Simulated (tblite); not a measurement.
Run report: C2H5F2Si, frequency calculation

The run: frequency calculation of C2H5F2Si, multiplicity 2. Method and program: GFN2-xTB harmonic vibrations, gas phase (tblite 0.8.0).

It belongs to a series of runs on one base structure; here: X = H replaced by CH2SiH3.

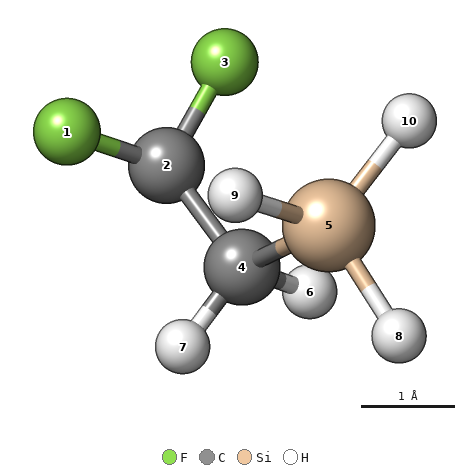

Figure 1. The structure (ball-and-stick view, seen at a tilt; atoms are numbered from 1 in the order of the input). Bond lengths as drawn: C–C 1.46 Å, C–F 1.35 Å, C–H 1.09 Å, C–Si 1.95 Å and H–Si 1.46 Å.

Results in brief:

- outcome: converged
- total energy: −488.5804 eV
- zero-point energy: 37.4780 kcal/mol
- hardware: 1 CPU thread, shared host
- peak memory: 0.18 GiB

Input:
```
{"job": {"kind": "ir", "xc": "GFN2-xTB", "basis": "xTB"}, "charge": 0, "multiplicity": 2}
F      1.998954     1.048831     0.214736
C      1.533426    -0.214529     0.121961
F      1.634147    -0.793636     1.337137
C      0.312799    -0.437796    -0.643830
Si    -1.257603     0.355018     0.201379
H      0.154106    -1.509668    -0.744663
H      0.437831    -0.008040    -1.635966
H     -2.380890     0.047001    -0.682480
H     -1.018550     1.791445     0.299097
H     -1.405337    -0.273972     1.510101
```

The first line tells a small driver script what to run in tblite; the rest is the geometry in Å.

Command:
```bash
OMP_NUM_THREADS=1 python <driver script> task.json out
```

Output:
```
mode    cm-1     km/mol
  1      72.2      0.00
  2     109.6      0.19
  3     135.0      2.17
  4     335.8      0.66
  5     435.2     18.33
  6     451.4      8.28
  7     499.7     25.27
  8     547.5     22.01
  9     658.2     38.52
 10     751.0     72.15
 11     755.3    288.17
 12     773.1    239.03
 13     785.5    126.59
 14     875.1     52.45
 15    1029.3    165.15
 16    1179.3     30.22
 17    1192.7    111.68
 18    1264.0    241.28
 19    1430.1     13.35
 20    2284.5    233.79
 21    2313.8    172.99
 22    2317.2    349.76
 23    3008.1      5.62
 24    3012.5     16.83
```

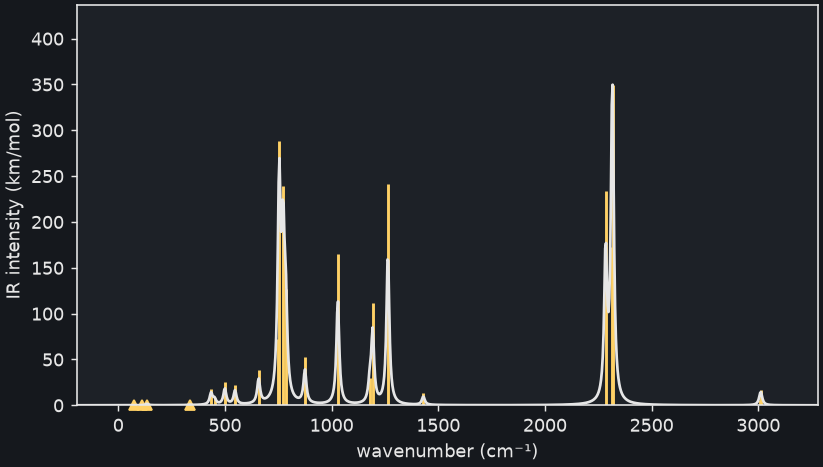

Figure 2. Harmonic infrared spectrum, unscaled: sticks (degenerate modes added up, dark ones marked on the axis) with a Lorentzian envelope of 16 cm⁻¹ full width, scaled to the tallest stick. 24 modes from 72 to 3012 cm⁻¹, none imaginary. The strongest line is at 2317 cm⁻¹ (350 km/mol).

Cost: the GFN2-xTB harmonic vibrations run behind this (10 atoms in its input) needed 0.18 s of wall time on one thread of Arm Neoverse V1. The machine was shared with other jobs.
